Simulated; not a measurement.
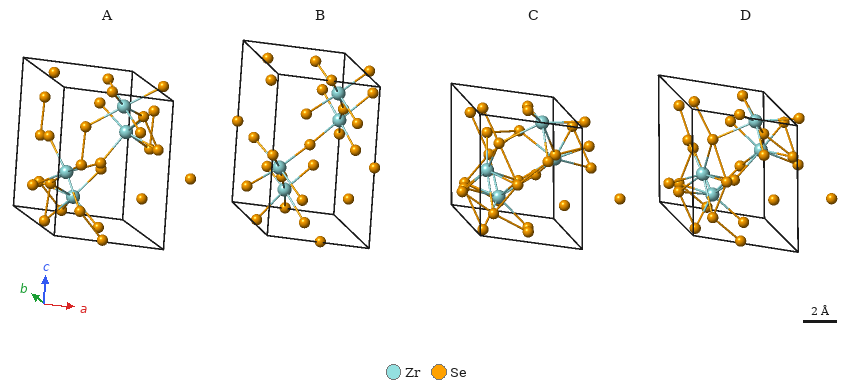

4 geometries from one relaxation of crystalline ZrSe3 (built on the ReO3-167 type type), in shuffled order. Style: ball-and-stick. Shown: the cell of the calculation, reduced to other axes (origin shifted), slightly off an axis. Lengths and directions refer to the drawn axes.

Case: shaken.

These are results of DFT, PBEsol, plane waves, PAW, not measurements. Set-up: plane-wave cutoff 420 eV; k-point mesh 4 × 2 × 4; occupations fermi dirac; smearing width 0.05 eV; no spin polarisation; cell and atoms relaxed; force threshold 0.01 eV/Å; at most 120 steps.

Question: Order the frames from highest to lowest energy.

Answer: B, A, D, C. They are steps 0, 13, 29, 56, at +666 meV per atom, +235 meV per atom, +73.1 meV per atom relative to the last. A Se atom moves most relative to the cell: 2.43 Å roughly along +a. By element the largest moves are Se 2.43 Å, Zr 0.92 Å. Cell: a 6.426 → 6.437 Å (+0.2 %), b 8.037 → 7.056 Å (−12.2 %), c 11.462 → 8.804 Å (−23.2 %), α 102.9° → 103.7°, β 90.4° → 96.2°, γ 112.8° → 107.9°. Volume −31.5 %. Near-neighbour distances that change, for instance: Se–Se 6.766 → 3.354 Å, Se–Se 5.966 → 2.769 Å, Se–Zr 5.838 → 2.815 Å, Se–Se 6.147 → 3.332 Å. New bonds form: Se–Se (5.02 → 2.42 Å), Se–Zr (4.99 → 2.66 Å), Se–Zr (5.04 → 2.78 Å), Se–Zr (5.13 → 2.85 Å). Among the angles between lasting bonds that change: Zr–Se–Zr 170.9° → 82.0°, Zr–Se–Zr 178.3° → 98.4°, Zr–Se–Zr 166.8° → 89.9°. The space group stays P1 (No. 1). Over 52 accepted moves (56 points after the start) the energy falls by 666 meV per atom. The largest force component goes from 10 to 0.0082 eV/Å. The pressure goes from 4.03 to −0.01 GPa. The line search rejected the trial steps at points 18, 32, 50 of the run. At 1 point the geometry stayed and the basis and grid were re-selected for the new cell (energy shift of 0.4 meV per atom at most each time). Cost: 7.2 min on 1 × NVIDIA H100 80GB HBM3 with 2 threads of AMD EPYC 7R13 Processor (Zen 3), with other jobs on the host, peak memory 1.6 GiB.
